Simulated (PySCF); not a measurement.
## Geometry relaxation of Si₂NH₆Cl

Si₂NH₆Cl, SMILES N[SiH]([SiH3])Cl, computed with PBE0-D3(BJ)/def2-SVPD geometry optimisation, gas phase (PySCF 2.14.0).

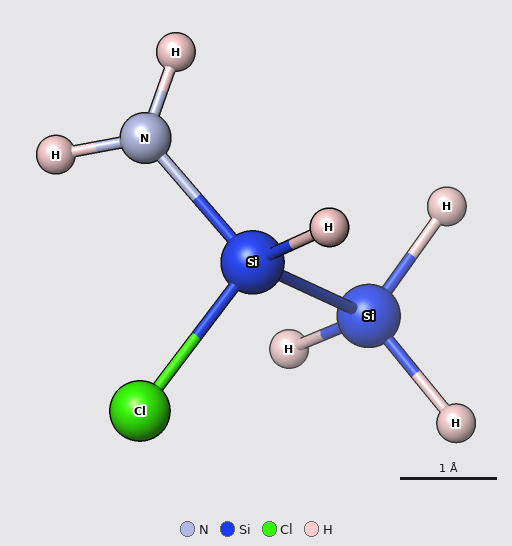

*The starting structure (ball-and-stick view, seen at an oblique angle).*

Bond lengths as drawn: Cl–Si 2.04 Å, H–N 1.01 Å, H–Si 1.46 to 1.47 Å, N–Si 1.73 Å and Si–Si 2.32 Å.

The input:
```
{"job": {"xc": "PBE0", "basis": "def2-SVPD", "d3": "d3bj", "grid": 2, "kind": "geom"}, "charge": 0, "multiplicity": 1}
N      0.761438     1.486796    -0.848102
Si     0.328965     0.561189     0.542476
Si    -0.628908    -1.510960     0.146974
Cl    -0.979183     1.776899     1.518328
H      1.385233     1.099542    -1.535353
H      0.086060     2.091588    -1.286196
H      1.552855     0.537287     1.350636
H      0.319697    -2.359618    -0.585661
H     -0.983715    -2.227406     1.374081
H     -1.842441    -1.455318    -0.677184
```

The first line tells a small driver script what to run in PySCF; the rest is the geometry in Å.

Hardware: 1 CPU thread, shared host.

Run as:
```bash
OMP_NUM_THREADS=1 python <driver script> task.json out
```

Log:
```
step   0  E = -1096.80386534  max force = 0.015791
step   1  E = -1096.80846936  max force = 0.006127
step   2  E = -1096.80884482  max force = 0.002872
step   3  E = -1096.80902059  max force = 0.000882
step   4  E = -1096.80916531  max force = 0.002991
step   5  E = -1096.80971489  max force = 0.009738
step   6  E = -1096.81020792  max force = 0.012807
step   7  E = -1096.81114347  max force = 0.009321
step   8  E = -1096.81244059  max force = 0.004285
step   9  E = -1096.81277990  max force = 0.005111
step  10  E = -1096.81339609  max force = 0.004351
step  11  E = -1096.81361865  max force = 0.003803
step  12  E = -1096.81379544  max force = 0.001575
step  13  E = -1096.81385176  max force = 0.001204
step  14  E = -1096.81387906  max force = 0.000956
step  15  E = -1096.81389372  max force = 0.000820
step  16  E = -1096.81390249  max force = 0.000466
step  17  E = -1096.81390809  max force = 0.000365
optimisation converged
```

Trajectory as extended XYZ (Å, eV, eV/Å), 18 frames, from step=0 to step=17:
```
10
Properties=species:S:1:pos:R:3:forces:R:3 step=0 energy=-29845.55337
N     0.7614    1.4868   -0.8481   -0.0364  -0.0230  -0.2229
Si    0.3290    0.5612    0.5425    0.5478   0.2401  -0.4902
Si   -0.6289   -1.5110    0.1470   -0.0706  -0.1315   0.0120
Cl   -0.9792    1.7769    1.5183   -0.8120   0.4757   0.5770
H     1.3852    1.0995   -1.5353    0.2800  -0.0909  -0.2021
H     0.0861    2.0916   -1.2862   -0.2332   0.1151  -0.0838
H     1.5529    0.5373    1.3506    0.3456  -0.4027   0.3998
H     0.3197   -2.3596   -0.5857    0.4654  -0.2373  -0.2673
H    -0.9837   -2.2274    1.3741   -0.0756  -0.1957   0.5732
H    -1.8424   -1.4553   -0.6772   -0.4111   0.2503  -0.2957
10
Properties=species:S:1:pos:R:3:forces:R:3 step=1 energy=-29845.67865
N     0.9250    1.6425   -0.7434    0.0174  -0.0177   0.0573
Si    0.5417    0.7722    0.7019   -0.3150  -0.0334   0.2112
Si   -0.4721   -1.3312    0.3927    0.0285   0.0992  -0.0489
Cl   -0.8584    1.9661    1.7384    0.2538  -0.1723  -0.1754
H     1.6296    1.2977   -1.3838    0.0083   0.0486   0.0404
H     0.1954    2.1542   -1.2241    0.0134  -0.0342  -0.0060
H     1.7498    0.6110    1.5665    0.0249   0.1190  -0.0807
H     0.4970   -2.1960   -0.3559   -0.0385  -0.0065  -0.0053
H    -0.8044   -2.0028    1.6856    0.0015   0.0330  -0.0018
H    -1.7111   -1.1671   -0.4280    0.0058  -0.0357   0.0093
10
Properties=species:S:1:pos:R:3:forces:R:3 step=2 energy=-29845.68887
N     0.9247    1.6411   -0.7342   -0.0094   0.0116  -0.0112
Si    0.5371    0.7645    0.7035   -0.1477   0.0127   0.1278
Si   -0.4753   -1.3326    0.3878    0.0158   0.0320  -0.0201
Cl   -0.8535    1.9561    1.7316    0.1086  -0.0891  -0.0703
H     1.6462    1.3143   -1.3638    0.0304   0.0370   0.0213
H     0.1947    2.1427   -1.2236    0.0013  -0.0245  -0.0303
H     1.7576    0.6368    1.5524    0.0227   0.0208  -0.0262
H     0.4828   -2.2042   -0.3650   -0.0168  -0.0058  -0.0050
H    -0.8017   -1.9963    1.6853   -0.0039   0.0103   0.0105
H    -1.7200   -1.1758   -0.4242   -0.0010  -0.0050   0.0035
10
Properties=species:S:1:pos:R:3:forces:R:3 step=3 energy=-29845.69365
N     0.9237    1.6435   -0.7290   -0.0453   0.0019  -0.0161
Si    0.5327    0.7582    0.7041    0.0429   0.0448  -0.0152
Si   -0.4779   -1.3345    0.3845   -0.0049  -0.0204   0.0049
Cl   -0.8536    1.9368    1.7299   -0.0301   0.0073   0.0308
H     1.6738    1.3464   -1.3392    0.0387   0.0264   0.0269
H     0.1926    2.1243   -1.2372   -0.0018  -0.0289  -0.0302
H     1.7639    0.6540    1.5400    0.0090  -0.0394  -0.0043
H     0.4654   -2.2144   -0.3759   -0.0015  -0.0029  -0.0004
H    -0.7981   -1.9901    1.6880   -0.0023  -0.0010   0.0035
H    -1.7299   -1.1778   -0.4155   -0.0047   0.0123   0.0001
10
Properties=species:S:1:pos:R:3:forces:R:3 step=4 energy=-29845.69759
N     0.9215    1.6474   -0.7264   -0.0677  -0.0096  -0.0099
Si    0.5296    0.7553    0.7032    0.1538   0.0385  -0.1089
Si   -0.4799   -1.3358    0.3819   -0.0234  -0.0360   0.0186
Cl   -0.8582    1.9161    1.7343   -0.1080   0.0684   0.0914
H     1.7062    1.3869   -1.3088    0.0423   0.0228   0.0344
H     0.1889    2.0966   -1.2606   -0.0022  -0.0320  -0.0279
H     1.7691    0.6621    1.5281    0.0016  -0.0605   0.0042
H     0.4485   -2.2229   -0.3873    0.0088   0.0001   0.0023
H    -0.7934   -1.9855    1.6903   -0.0007  -0.0082  -0.0022
H    -1.7397   -1.1737   -0.4047   -0.0044   0.0165  -0.0020
10
Properties=species:S:1:pos:R:3:forces:R:3 step=5 energy=-29845.71254
N     0.9102    1.6610   -0.7214   -0.1377  -0.1036  -0.0337
Si    0.5188    0.7448    0.6937    0.5007  -0.0010  -0.4121
Si   -0.4898   -1.3420    0.3713   -0.0868  -0.0582   0.0438
Cl   -0.8820    1.8243    1.7606   -0.3460   0.2531   0.3130
H     1.8239    1.6041   -1.1494    0.0416   0.0262   0.0682
H     0.2007    1.9469   -1.3832    0.0045  -0.0243  -0.0083
H     1.7905    0.6868    1.4706   -0.0318  -0.0963   0.0511
H     0.3742   -2.2571   -0.4353    0.0442   0.0085   0.0084
H    -0.7718   -1.9703    1.6983    0.0093  -0.0246  -0.0208
H    -1.7822   -1.1522   -0.3552    0.0019   0.0201  -0.0096
10
Properties=species:S:1:pos:R:3:forces:R:3 step=6 energy=-29845.72596
N     0.9021    1.6602   -0.7278   -0.1461  -0.2383  -0.1069
Si    0.5113    0.7360    0.6795    0.6586  -0.0083  -0.5573
Si   -0.4991   -1.3483    0.3603   -0.1233  -0.0494   0.0241
Cl   -0.9033    1.7419    1.7926   -0.4245   0.3252   0.4358
H     1.8615    1.8494   -0.9802    0.0208   0.0428   0.0794
H     0.2724    1.7808   -1.5093   -0.0108   0.0161   0.0302
H     1.8044    0.7033    1.4209   -0.0742  -0.0894   0.1301
H     0.3118   -2.2858   -0.4726    0.0656   0.0124   0.0089
H    -0.7529   -1.9575    1.7021    0.0226  -0.0249  -0.0296
H    -1.8157   -1.1336   -0.3155    0.0114   0.0138  -0.0146
10
Properties=species:S:1:pos:R:3:forces:R:3 step=7 energy=-29845.75142
N     0.9000    1.6370   -0.7469   -0.0503  -0.2791  -0.1034
Si    0.5128    0.7337    0.6690    0.4793  -0.0320  -0.4255
Si   -0.5042   -1.3483    0.3493   -0.1115  -0.0082  -0.0144
Cl   -0.9113    1.6988    1.8341   -0.2625   0.2520   0.3244
H     1.8147    2.0471   -0.8658   -0.0023   0.0675   0.0432
H     0.3634    1.6345   -1.6026   -0.0592   0.0428   0.0586
H     1.8035    0.7034    1.4142   -0.0961  -0.0375   0.1490
H     0.2874   -2.2959   -0.4907    0.0599   0.0173   0.0071
H    -0.7456   -1.9473    1.6969    0.0247  -0.0205  -0.0238
H    -1.8279   -1.1166   -0.3075    0.0181  -0.0023  -0.0153
10
Properties=species:S:1:pos:R:3:forces:R:3 step=8 energy=-29845.78671
N     0.9052    1.5698   -0.7817    0.2112  -0.0727   0.0364
Si    0.5347    0.7392    0.6695   -0.2204  -0.1596   0.1659
Si   -0.5061   -1.3339    0.3328    0.0045   0.0689  -0.0450
Cl   -0.8852    1.7214    1.9091    0.1690  -0.0059  -0.1274
H     1.6773    2.2196   -0.8185   -0.0344   0.0802  -0.0648
H     0.4386    1.4561   -1.6686   -0.1164   0.0321   0.0432
H     1.7804    0.6768    1.4841   -0.0282   0.0774  -0.0014
H     0.3202   -2.2694   -0.4903    0.0063   0.0210  -0.0005
H    -0.7623   -1.9440    1.6700   -0.0054  -0.0109   0.0019
H    -1.8102   -1.0891   -0.3564    0.0138  -0.0304  -0.0082
10
Properties=species:S:1:pos:R:3:forces:R:3 step=9 energy=-29845.79595
N     0.9020    1.5606   -0.7797    0.2246  -0.1108  -0.0019
Si    0.5386    0.7366    0.6780   -0.2628  -0.0314   0.1803
Si   -0.5079   -1.3323    0.3368    0.0232   0.0451  -0.0291
Cl   -0.8629    1.7652    1.9013    0.1505  -0.0527  -0.1088
H     1.7090    2.1636   -0.8590   -0.0787   0.0581  -0.0284
H     0.3710    1.4890   -1.6347   -0.0625   0.0400   0.0344
H     1.7805    0.6718    1.4967    0.0113   0.0547  -0.0398
H     0.3403   -2.2533   -0.4805    0.0010   0.0150  -0.0007
H    -0.7763   -1.9586    1.6644   -0.0121   0.0008  -0.0006
H    -1.8018   -1.0962   -0.3734    0.0056  -0.0187  -0.0055
10
Properties=species:S:1:pos:R:3:forces:R:3 step=10 energy=-29845.81271
N     0.9239    1.5042   -0.7779    0.1345  -0.0838  -0.1548
Si    0.5520    0.7220    0.6985   -0.2105   0.1849   0.2237
Si   -0.5096   -1.3284    0.3301    0.0524  -0.0443  -0.0014
Cl   -0.8136    1.8247    1.8973    0.0845  -0.0946  -0.0746
H     1.6186    2.2336   -0.8619   -0.0453   0.0040   0.0366
H     0.3553    1.4110   -1.6065   -0.0487   0.0483  -0.0112
H     1.7857    0.6821    1.5251    0.0526  -0.0374  -0.0039
H     0.3747   -2.2305   -0.4682   -0.0013  -0.0119  -0.0045
H    -0.8179   -1.9746    1.6398   -0.0126   0.0190  -0.0083
H    -1.7766   -1.0975   -0.4264   -0.0055   0.0157  -0.0017
10
Properties=species:S:1:pos:R:3:forces:R:3 step=11 energy=-29845.81877
N     0.9365    1.4729   -0.7827    0.0308  -0.0960  -0.1490
Si    0.5565    0.7198    0.7103   -0.0965   0.1956   0.1536
Si   -0.5056   -1.3263    0.3281    0.0506  -0.0539  -0.0017
Cl   -0.7894    1.8526    1.8935    0.0326  -0.0740  -0.0372
H     1.5753    2.2509   -0.8676    0.0095   0.0219   0.0549
H     0.3307    1.3906   -1.5872   -0.0252   0.0355  -0.0065
H     1.7917    0.6781    1.5372    0.0282  -0.0460  -0.0178
H     0.3953   -2.2250   -0.4561   -0.0085  -0.0103   0.0042
H    -0.8423   -1.9749    1.6286   -0.0142   0.0092   0.0024
H    -1.7562   -1.0921   -0.4541   -0.0073   0.0181  -0.0029
10
Properties=species:S:1:pos:R:3:forces:R:3 step=12 energy=-29845.82358
N     0.9450    1.4474   -0.7944   -0.0519  -0.0710  -0.0675
Si    0.5566    0.7220    0.7166    0.0551   0.0810  -0.0064
Si   -0.4994   -1.3277    0.3307    0.0134  -0.0201   0.0029
Cl   -0.7711    1.8712    1.8863   -0.0363  -0.0092   0.0288
H     1.5610    2.2451   -0.8707    0.0304   0.0229   0.0464
H     0.2903    1.4118   -1.5648    0.0074   0.0160  -0.0001
H     1.8015    0.6663    1.5306    0.0006  -0.0205  -0.0184
H     0.4106   -2.2309   -0.4373   -0.0058  -0.0044   0.0113
H    -0.8657   -1.9701    1.6260   -0.0100  -0.0010   0.0063
H    -1.7363   -1.0885   -0.4730   -0.0029   0.0063  -0.0033
10
Properties=species:S:1:pos:R:3:forces:R:3 step=13 energy=-29845.82511
N     0.9438    1.4470   -0.8020   -0.0323  -0.0346  -0.0018
Si    0.5559    0.7241    0.7120    0.0619  -0.0053  -0.0564
Si   -0.4981   -1.3298    0.3342   -0.0074   0.0077   0.0056
Cl   -0.7711    1.8645    1.8877   -0.0355   0.0138   0.0339
H     1.5716    2.2375   -0.8664    0.0070   0.0068   0.0164
H     0.2795    1.4382   -1.5651    0.0125   0.0129   0.0071
H     1.8065    0.6594    1.5166   -0.0021   0.0048  -0.0132
H     0.4093   -2.2407   -0.4272   -0.0003  -0.0029   0.0086
H    -0.8708   -1.9639    1.6321   -0.0054  -0.0004   0.0031
H    -1.7339   -1.0898   -0.4720    0.0016  -0.0028  -0.0033
10
Properties=species:S:1:pos:R:3:forces:R:3 step=14 energy=-29845.82585
N     0.9422    1.4488   -0.8086    0.0010   0.0026   0.0262
Si    0.5577    0.7238    0.7049    0.0248  -0.0492  -0.0381
Si   -0.4989   -1.3317    0.3377   -0.0134   0.0156   0.0056
Cl   -0.7693    1.8561    1.8905   -0.0164   0.0148   0.0188
H     1.5792    2.2332   -0.8623   -0.0053  -0.0017  -0.0057
H     0.2723    1.4621   -1.5664    0.0008   0.0068  -0.0008
H     1.8125    0.6556    1.5018    0.0036   0.0149  -0.0074
H     0.4068   -2.2516   -0.4145    0.0024  -0.0030   0.0046
H    -0.8770   -1.9560    1.6392   -0.0017   0.0041   0.0001
H    -1.7329   -1.0940   -0.4723    0.0041  -0.0049  -0.0031
10
Properties=species:S:1:pos:R:3:forces:R:3 step=15 energy=-29845.82625
N     0.9398    1.4517   -0.8135    0.0111   0.0148   0.0226
Si    0.5603    0.7212    0.6980    0.0020  -0.0422  -0.0145
Si   -0.5008   -1.3336    0.3414   -0.0102   0.0089   0.0001
Cl   -0.7651    1.8491    1.8923   -0.0023   0.0094   0.0083
H     1.5867    2.2285   -0.8621   -0.0097  -0.0039  -0.0122
H     0.2644    1.4839   -1.5657   -0.0025   0.0005  -0.0019
H     1.8197    0.6545    1.4873    0.0051   0.0107  -0.0026
H     0.4040   -2.2624   -0.4007    0.0023  -0.0021   0.0029
H    -0.8841   -1.9470    1.6466   -0.0003   0.0064   0.0002
H    -1.7322   -1.0995   -0.4736    0.0044  -0.0025  -0.0029
10
Properties=species:S:1:pos:R:3:forces:R:3 step=16 energy=-29845.82649
N     0.9382    1.4520   -0.8178    0.0079   0.0240   0.0061
Si    0.5645    0.7178    0.6929   -0.0140  -0.0168   0.0153
Si   -0.5025   -1.3345    0.3442   -0.0013  -0.0018  -0.0023
Cl   -0.7572    1.8449    1.8953    0.0102  -0.0007  -0.0041
H     1.5844    2.2296   -0.8642   -0.0028  -0.0037  -0.0099
H     0.2571    1.4937   -1.5644   -0.0062  -0.0071  -0.0036
H     1.8278    0.6542    1.4763    0.0043   0.0014  -0.0014
H     0.4028   -2.2725   -0.3860    0.0005  -0.0016   0.0022
H    -0.8936   -1.9359    1.6525   -0.0012   0.0055   0.0005
H    -1.7289   -1.1029   -0.4788    0.0027   0.0008  -0.0028
10
Properties=species:S:1:pos:R:3:forces:R:3 step=17 energy=-29845.82665
N     0.9346    1.4533   -0.8209   -0.0033   0.0124  -0.0048
Si    0.5683    0.7151    0.6898   -0.0127   0.0162   0.0188
Si   -0.5038   -1.3350    0.3471    0.0052  -0.0077  -0.0036
Cl   -0.7485    1.8425    1.8986    0.0136  -0.0066  -0.0068
H     1.5834    2.2285   -0.8707   -0.0010  -0.0026  -0.0038
H     0.2490    1.4985   -1.5633   -0.0009  -0.0089   0.0008
H     1.8355    0.6542    1.4671    0.0019  -0.0071  -0.0016
H     0.4015   -2.2811   -0.3726   -0.0007  -0.0007   0.0025
H    -0.9022   -1.9251    1.6581   -0.0031   0.0023   0.0009
H    -1.7252   -1.1044   -0.4832    0.0009   0.0026  -0.0023
```

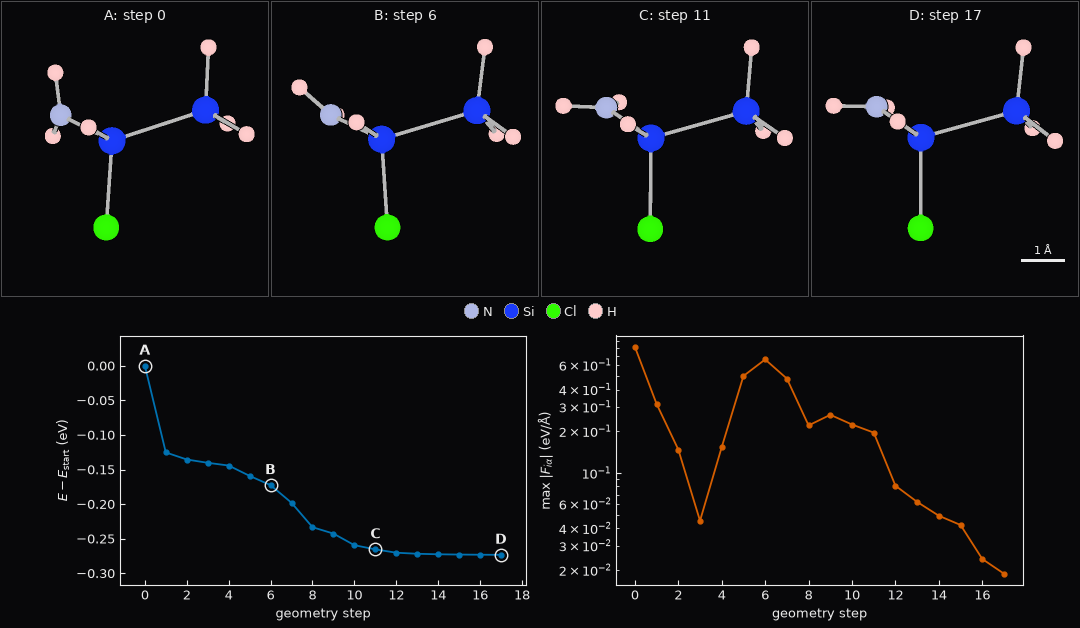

*Frames of the relaxation (ball-and-stick view, seen at a tilt) above the curves, on which the letters mark them (steps are counted from 0).*

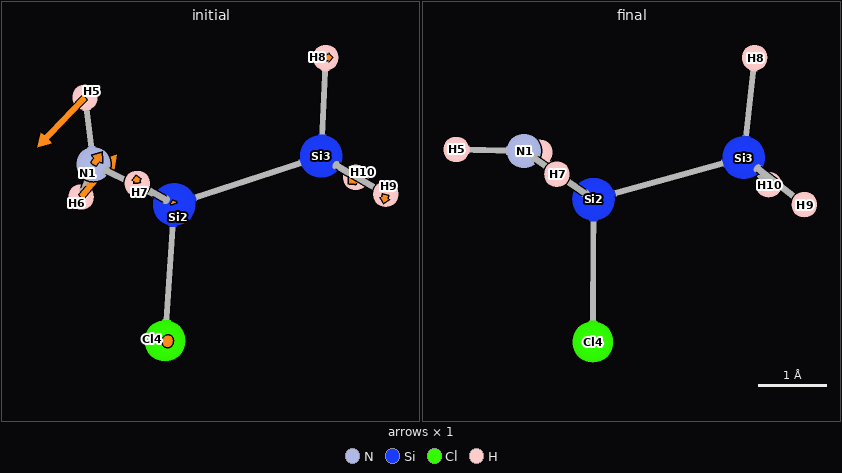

*Before (left) and after (right) the relaxation, at one scale (ball-and-stick view, seen at a tilt). The orange arrows give the displacements, at true length.*

The energy falls by 0.273 eV in 17 geometry steps. The largest force component goes from 0.81 to 0.019 eV/Å. The largest move after the best rigid fit is that of H5, 1.08 Å. Largest moves by element: H 1.08 Å, N 0.25 Å, Cl 0.23 Å, Si 0.08 Å. Distances before and after: Si2–Cl4 2.035 → 2.113 Å, Si3–H9 1.465 → 1.492 Å, Si2–Si3 2.317 → 2.339 Å, Si2–H7 1.467 → 1.488 Å. Among the angles that change: N1–Si2–Cl4 103.1° → 114.0°, N1–Si2–Si3 116.5° → 110.2°, Si2–Si3–H10 113.8° → 108.7°. (Atoms are counted from 1 in the order of the input.)

Key numbers:

```csv
quantity,value
outcome,converged
total energy,−1096.813908 hartree
dipole moment,2.14 D
point group,C1
wall time,3.7 min
peak memory,0.59 GiB
```

Hardware used: one thread of Arm Neoverse N1. The machine was shared with other jobs.
